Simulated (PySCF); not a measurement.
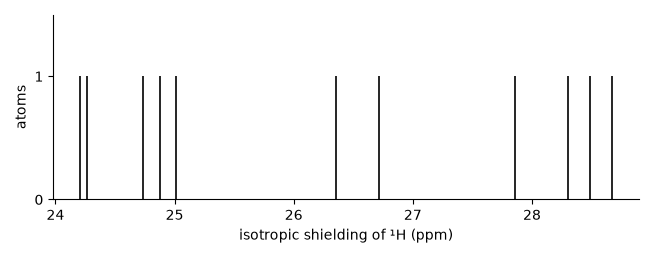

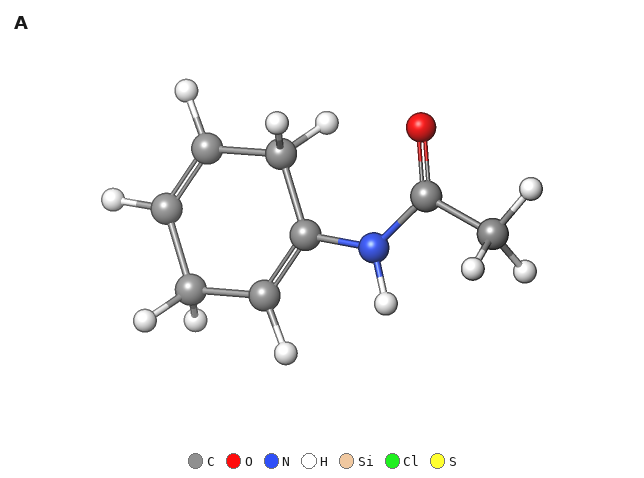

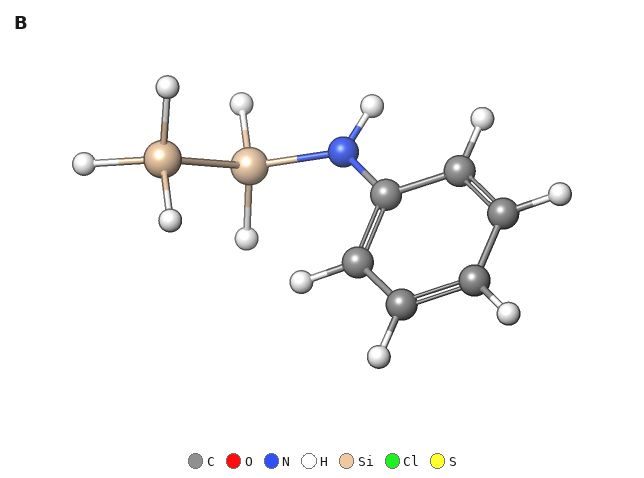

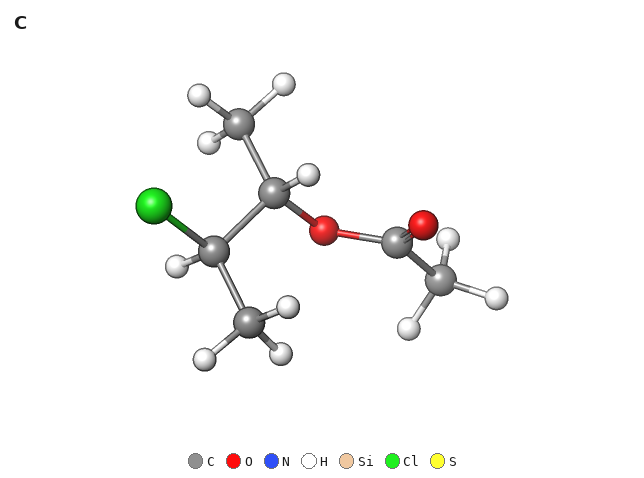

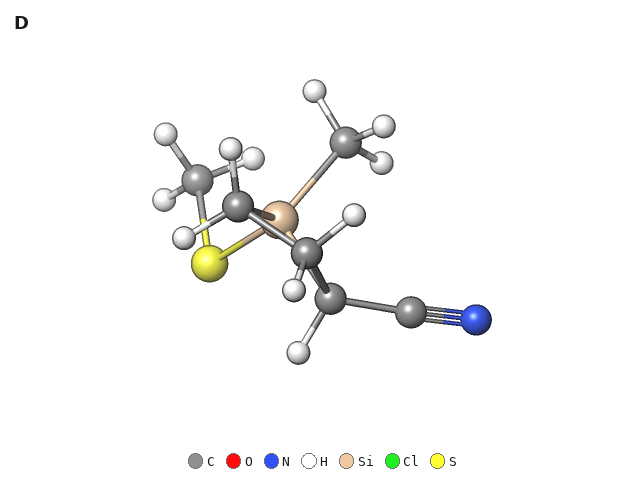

The sticks are computed shieldings of one of the molecules, for one fixed geometry (GFN2-xTB) with near-equal lines merged to their mean. Low shielding means a high chemical shift. Method: GIAO PBE0/pcSseg-1 NMR shielding, non-relativistic, gas phase (PySCF 2.14.0).

### Which molecule gives this pattern?

B, `[SiH3][SiH2]Nc1ccccc1`. Its 11 H atoms give lines at 24.20, 24.27, 24.73, 24.88, 25.01, 26.35, 26.72, 27.86, 28.30, 28.49, 28.67 ppm.

The geometry is semi-empirical. Around Si such bond lengths and angles can be off by a tenth of an ångström or more and by several degrees, and values that hang on the shape move with them.

Timing: 4 timed runs behind this (PBE0/pcSseg-1 NMR shielding; inputs of 20 to 21 atoms) needed 37 to 62 s of wall time each, on one thread (processor not recorded).
